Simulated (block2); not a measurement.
**CSeO (carbonyl selenide) at DMRG/STO-6G**

Aim: the vertical ionisation energy of CSeO (carbonyl selenide) at DMRG/STO-6G, from 2 runs. 

The calculation is run with block2 0.5.4.

4 further runs of the same task are left out: 1 that didn't finish, 3 set aside as unsound or not needed. Runs told in other sessions of the task aren't counted.

## (1) The system as given

CSeO: 3 atoms, total charge 0, spin state singlet. SMILES: `O=C=[Se]`. The shape comes from GFN2-xTB, which is rough for such elements, and wasn't checked as a minimum.

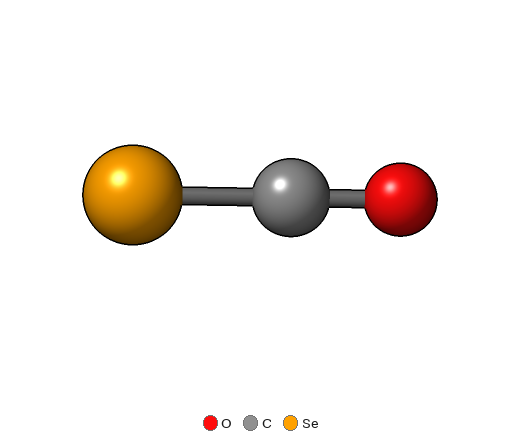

The structure, seen from a chosen angle (oxygen red, carbon grey, selenium orange).

## (2) A single-point energy at DMRG/STO-6G

File run_dmrg.py:

```python
import numpy as np
from pyscf import cc, dft, gto, lo, mp, scf
from pyblock2._pyscf.ao2mo import integrals as itg
from pyblock2.driver.core import DMRGDriver, SymmetryTypes

geom = """
O     -0.813960     0.987460    -0.344340
C     -0.104900     0.127580    -0.043740
Se     0.918870    -1.115040     0.388080
"""
mol = gto.M(
    atom=geom,
    basis="sto-6g",
    verbose=3,
    max_memory=2000,
)
print("nao = %d" % (mol.nao))
mf = scf.RHF(mol)
mf.conv_tol = 1e-10
mf.max_cycle = 200
mf.kernel()
if not mf.converged:
    mf = mf.newton().run(mf.mo_coeff, mf.mo_occ)
print("E(HF) = %.10f" % (mf.e_tot))
# MP2, CCSD and CCSD(T) with the same frozen core
ref = mf
pt = mp.MP2(ref, frozen=11).run()
mycc = cc.CCSD(ref, frozen=11)
mycc.max_cycle = 150
mycc.kernel()
print("MP2 total energy = %.10f" % (pt.e_tot))
if mycc.converged:
    print("E(CCSD) = %.10f" % (mycc.e_tot))
    print(f"E(CCSD(T)) = {mycc.e_tot + mycc.ccsd_t():.10f}")
    print(f"T1 diagnostic = {mycc.get_t1_diagnostic():.4f}")
# a few density functionals on the same geometry and basis
ks = dft.RKS(mol, xc="lda,vwn5").set(conv_tol=1e-9, verbose=3).run()
if ks.converged:
    print(f"E(SVWN5) = {ks.e_tot:.8f}")
ks = dft.RKS(mol, xc="tpss").set(conv_tol=1e-9, verbose=3).run()
if ks.converged:
    print("E(TPSS) = %.8f" % (ks.e_tot))
ks = dft.RKS(mol, xc="m062x").set(conv_tol=1e-9, verbose=3).run()
if ks.converged:
    print("E(M06-2X) = %.8f" % (ks.e_tot))
# localise doubly occupied and virtual orbitals apart
mo = mf.mo_coeff.copy()
for a, b in ((11, 24), (24, 28)):
    if b - a > 1:
        mo[:, a:b] = lo.PM(mol, mo[:, a:b]).kernel()
mf.mo_coeff = mo
ncas, n_elec, spin, ecore, h1e, g2e, orb_sym = itg.get_rhf_integrals(mf, ncore=11, ncas=17, pg_symm=False, g2e_symm=1)
driver = DMRGDriver(scratch="./tmp", symm_type=SymmetryTypes.SU2, stack_mem=1500 << 20, n_threads=1)
# orbital ordering
idx = driver.orbital_reordering(h1e, g2e, method="fiedler")
print("orbital order:", idx.tolist())
h1e = h1e[np.ix_(idx, idx)]
g2e = g2e[np.ix_(idx, idx, idx, idx)]
orb_sym = np.array(orb_sym)[idx]
driver.initialize_system(n_sites=ncas, n_elec=n_elec, spin=spin, orb_sym=orb_sym)
mpo = driver.get_qc_mpo(h1e=h1e, g2e=g2e, ecore=ecore, iprint=0)
occs = np.array([1.8] * 13 + [0.2] * 4)[idx]
ket = driver.get_random_mps(tag="GS", bond_dim=18, nroots=1, occs=occs)
bond_dims = [18] * 4 + [37] * 4 + [75] * 3 + [150] * 3
noises = [0.001] * 4 + [0.0001] * 4 + [0.0001] * 3 + [1e-05] * 3 + [0]
thrds = [1e-07] * 14
e = driver.dmrg(mpo, ket, n_sweeps=20, tol=1e-06, bond_dims=bond_dims, noises=noises, thrds=thrds, iprint=1)
ms, dws, es = driver.get_dmrg_results()
print("discarded weight = %.3e" % (dws[-1]))
print(f"total energy = {e:.10f}")
dm1 = driver.get_1pdm(ket)
print("NOONs =", np.round(np.linalg.eigvalsh(dm1)[::-1], 5).tolist())
c_act = mf.mo_coeff[:, 11:28][:, idx]
dm_ao = c_act @ dm1 @ c_act.T + 2 * mf.mo_coeff[:, :11] @ mf.mo_coeff[:, :11].T
print("dipole moment (debye) =", np.round(scf.hf.dip_moment(mol, dm_ao, verbose=0), 4).tolist())
print("max block entropy = %.4f" % (max(driver.get_bipartite_entanglement(ket))))
```

Launch:

```sh
python run_dmrg.py
```

Log:

```text
nao = 28
converged SCF energy = -2500.00701230436
E(HF) = -2500.0070123044
E(RMP2) = -2500.18056362385  E_corr = -0.173551319490201
E(SCS-RMP2) = -2500.1739818037  E_corr = -0.166969499342595
E(CCSD) = -2500.176445198689  E_corr = -0.1694328943287777
MP2 total energy = -2500.1805636239
E(CCSD) = -2500.1764451987
CCSD(T) correction = -0.0152798799869906
E(CCSD(T)) = -2500.1917250787
T1 diagnostic = 0.0151
converged SCF energy = -2497.41260669163
E(SVWN5) = -2497.41260669
converged SCF energy = -2502.0059892792
E(TPSS) = -2502.00598928
converged SCF energy = -2501.91038784491
E(M06-2X) = -2501.91038784
orbital order: [7, 5, 8, 16, 9, 14, 13, 6, 15, 11, 12, 10, 0, 3, 1, 4, 2]

Sweep =    0 | Direction =  forward | Bond dimension =   18 | Noise =  1.00e-03 | Dav threshold =  1.00e-07
Time elapsed =      0.418 | E =   -2500.1379110778 | DW = 3.89361e-05

[... 27 lines left out ...]
Sweep =   10 | Direction =  forward | Bond dimension =   75 | Noise =  1.00e-04 | Dav threshold =  1.00e-07
Time elapsed =     15.276 | E =   -2500.1922203180 | DE = -2.24e-05 | DW = 2.57130e-05

Sweep =   11 | Direction = backward | Bond dimension =  150 | Noise =  1.00e-05 | Dav threshold =  1.00e-07
Time elapsed =     21.610 | E =   -2500.1924381740 | DE = -2.18e-04 | DW = 8.13328e-07

Sweep =   12 | Direction =  forward | Bond dimension =  150 | Noise =  1.00e-05 | Dav threshold =  1.00e-07
Time elapsed =     31.748 | E =   -2500.1924591410 | DE = -2.10e-05 | DW = 2.15501e-06

Sweep =   13 | Direction = backward | Bond dimension =  150 | Noise =  1.00e-05 | Dav threshold =  1.00e-07
Time elapsed =     41.161 | E =   -2500.1924677724 | DE = -8.63e-06 | DW = 2.33666e-06

Sweep =   14 | Direction =  forward | Bond dimension =  150 | Noise =  0.00e+00 | Dav threshold =  1.00e-07
Time elapsed =     50.025 | E =   -2500.1924684833 | DE = -7.11e-07 | DW = 2.07266e-06

discarded weight = 2.073e-06
total energy = -2500.1924684833
NOONs = [2.0, 2.0, 1.99999, 1.99999, 1.99995, 1.99766, 1.99748, 1.97908, 1.96709, 1.96383, 1.96382, 1.93687, 1.93687, 0.10062, 0.1006, 0.03836, 0.01777]
dipole moment (debye) = [-0.4242, 0.5152, -0.1783]
max block entropy = 0.4602
```

Wall time 59 s (1 thread of Arm Neoverse V2, shared host); peak memory 0.44 GiB.

## (3) The doublet cation: a single-point energy at DMRG/STO-6G

File block2_dmrg.py:

```python
import numpy as np
from pyscf import cc, dft, gto, mp, scf
from pyblock2._pyscf.ao2mo import integrals as itg
from pyblock2.driver.core import DMRGDriver, SymmetryTypes
from scipy.stats import linregress

mol = gto.M(atom="""
O     -0.813960     0.987460    -0.344340
C     -0.104900     0.127580    -0.043740
Se     0.918870    -1.115040     0.388080
""", basis="sto-6g", charge=1, spin=1, verbose=3)
print("basis functions                = %d" % (mol.nao))
mf = scf.ROHF(mol)
mf.conv_tol = 1e-10
mf.max_cycle = 200
mf.kernel()
if not mf.converged:
    mf = mf.newton().run(mf.mo_coeff, mf.mo_occ)
print(f"E(HF)                          = {mf.e_tot:.10f}")
ref = scf.UHF(mol).run(mf.make_rdm1(), conv_tol=1e-10)
pt = mp.MP2(ref, frozen=11).run()
mycc = cc.CCSD(ref, frozen=11)
mycc.max_cycle = 150
mycc.kernel()
print("MP2 total energy               = %.10f" % (pt.e_tot))
if mycc.converged:
    print(f"CCSD total energy              = {mycc.e_tot:.10f}")
    print("CCSD(T) total energy           = %.10f" % (mycc.e_tot + mycc.ccsd_t()))
ks = dft.UKS(mol, xc="lda,vwn5").set(conv_tol=1e-9, verbose=3).run(mf.make_rdm1())
if ks.converged:
    print("E(SVWN5)                       = %.8f" % (ks.e_tot))
ks = dft.UKS(mol, xc="tpss").set(conv_tol=1e-9, verbose=3).run(mf.make_rdm1())
if ks.converged:
    print(f"E(TPSS)                        = {ks.e_tot:.8f}")
ks = dft.UKS(mol, xc="m062x").set(conv_tol=1e-9, verbose=3).run(mf.make_rdm1())
if ks.converged:
    print(f"E(M06-2X)                      = {ks.e_tot:.8f}")
ncas, n_elec, spin, ecore, h1e, g2e, orb_sym = itg.get_rhf_integrals(mf, ncore=11, ncas=17, pg_symm=False, g2e_symm=1)
drv = DMRGDriver(scratch="./tmp", symm_type=SymmetryTypes.SU2, stack_mem=1500 << 20, n_threads=1)
idx = drv.orbital_reordering(h1e, g2e, method="fiedler")
print("orbital order:", idx.tolist())
h1e = h1e[np.ix_(idx, idx)]
g2e = g2e[np.ix_(idx, idx, idx, idx)]
orb_sym = np.array(orb_sym)[idx]
drv.initialize_system(n_sites=ncas, n_elec=n_elec, spin=spin, orb_sym=orb_sym)
mpo = drv.get_qc_mpo(h1e=h1e, g2e=g2e, ecore=ecore, iprint=1)
occs = np.array([1.8] * 12 + [1.0] * 1 + [0.2] * 4)[idx]
mps = drv.get_random_mps(tag="GS", bond_dim=112, nroots=1, occs=occs)
bond_dims = [112] * 4 + [150] * 2
noises = [0.0001] * 4 + [1e-05] * 2 + [0]
thrds = [1e-09] * 6
e = drv.dmrg(mpo, mps, n_sweeps=12, tol=1e-07, bond_dims=bond_dims, noises=noises, thrds=thrds, iprint=1)
ms, dws, es = drv.get_dmrg_results()
print("DW                             = %.3e" % (dws[-1]))
print(f"final energy                   = {e:.10f}")
dm1 = drv.get_1pdm(mps)
print("occupation numbers             =", np.round(np.linalg.eigvalsh(dm1)[::-1], 5).tolist())
c_act = mf.mo_coeff[:, 11:28][:, idx]
dm_ao = c_act @ dm1 @ c_act.T + 2 * mf.mo_coeff[:, :11] @ mf.mo_coeff[:, :11].T
print("dipole moment (debye)          =", np.round(scf.hf.dip_moment(mol, dm_ao, verbose=0), 4).tolist())
print(f"largest bipartite entropy      = {max(drv.get_bipartite_entanglement(mps)):.4f}")
mps = drv.adjust_mps(mps, dot=2)[0]
back = [135, 112, 90, 67]
drv.dmrg(mpo, mps, n_sweeps=4 * len(back), tol=0, bond_dims=[m for m in back for _ in range(4)], noises=[0] * (4 * len(back)), thrds=[1e-9] * (4 * len(back)), iprint=1)
ms, dws, es = drv.get_dmrg_results()
ms, dws, es = ms[3::4], dws[3::4], np.array(es)[3::4, 0]
fit = linregress(dws, es)
print("bond dimensions                =", np.round(ms, 1).tolist())
print("discarded weights              =", np.round(dws, 12).tolist())
print("E(M)                           =", np.round(es, 9).tolist())
print(f"E(DW -> 0)                     = {fit.intercept:.8f}")
print("extrapolation error            = %.3e" % (abs(fit.intercept - es.min()) / 5))
```

Launch:

```sh
python block2_dmrg.py
```

Log:

```text
basis functions                = 28
converged SCF energy = -2499.72821067902
E(HF)                          = -2499.7282106790
converged SCF energy = -2499.74087795656  <S^2> = 0.95113085  2S+1 = 2.1919223
E(UMP2) = -2499.88101589086  E_corr = -0.140137934300436
E(SCS-UMP2) = -2499.87603203901  E_corr = -0.135154082447561
E(UCCSD) = -2499.910027642796  E_corr = -0.1691496862388049
MP2 total energy               = -2499.8810158909
CCSD total energy              = -2499.9100276428
UCCSD(T) correction = -0.00649646108203551
CCSD(T) total energy           = -2499.9165241039

WARN: HOMO -0.497302018874459 >= LUMO -0.496725638472825

WARN: HOMO -0.498668508310479 >= LUMO -0.497999967555153

WARN: HOMO -0.498625674404801 >= LUMO -0.497934060874607

WARN: HOMO -0.498394245439986 >= LUMO -0.498205411848228

WARN: HOMO -0.498766680357463 >= LUMO -0.497821451098181

SCF not converged.
SCF energy = -2497.07838119106 after 50 cycles  <S^2> = 0.75464584  2S+1 = 2.0046405
converged SCF energy = -2501.67963821632  <S^2> = 0.75611694  2S+1 = 2.0061076
[... 1 line left out ...]
converged SCF energy = -2501.58440505679  <S^2> = 0.76325808  2S+1 = 2.0132144
[... 2 lines left out ...]
integral symmetrize error =  0.0
integral cutoff error =  0.0
[... 56 lines left out ...]
final energy                   = -2499.9188627676
[... 1 line left out ...]
dipole moment (debye)          = [1.543, -1.8718, 0.6528]
[... 38 lines left out ...]
Sweep =   12 | Direction =  forward | Bond dimension =   67 | Noise =  0.00e+00 | Dav threshold =  1.00e-09
Time elapsed =     93.842 | E =   -2499.9178653425 | DE = 2.29e-04 | DW = 2.61406e-04

Sweep =   13 | Direction = backward | Bond dimension =   67 | Noise =  0.00e+00 | Dav threshold =  1.00e-09
Time elapsed =     96.852 | E =   -2499.9170573579 | DE = 8.08e-04 | DW = 1.93294e-04

Sweep =   14 | Direction =  forward | Bond dimension =   67 | Noise =  0.00e+00 | Dav threshold =  1.00e-09
Time elapsed =     99.867 | E =   -2499.9170523275 | DE = 5.03e-06 | DW = 1.87451e-04

Sweep =   15 | Direction = backward | Bond dimension =   67 | Noise =  0.00e+00 | Dav threshold =  1.00e-09
Time elapsed =    102.844 | E =   -2499.9170523376 | DE = -1.02e-08 | DW = 1.87071e-04

bond dimensions                = [135, 112, 90, 67]
discarded weights              = [4.6433503e-05, 7.3388171e-05, 0.000117554295, 0.000187070679]
E(M)                           = [-2499.918774835, -2499.918548765, -2499.918094143, -2499.917052338]
E(DW -> 0)                     = -2499.91942866
extrapolation error            = 1.308e-04
```

Run time: 3.9 min. Hardware: 1 thread of Arm Neoverse V2, shared host; peak memory 0.46 GiB.

## (4) What came out

At DMRG/STO-6G, 11 core orbitals frozen:

| quantity | value |
| --- | --- |
| run 1, DMRG/STO-6G: total energy | -2500.19247 Eh |
| run 1, DMRG/STO-6G: dipole moment (of the density that the program reports) | 0.69 D |
| run 1, DMRG/STO-6G: T1 diagnostic of the CCSD step | 0.015 |
| doublet cation: total energy | -2499.91886 Eh |
| vertical ionisation energy (to the doublet cation) | 7.445 eV |

In words: Removing an electron at fixed nuclei costs 7.45 eV (172 kcal/mol). In a minimal basis such a difference can be off by several eV, whatever the method.
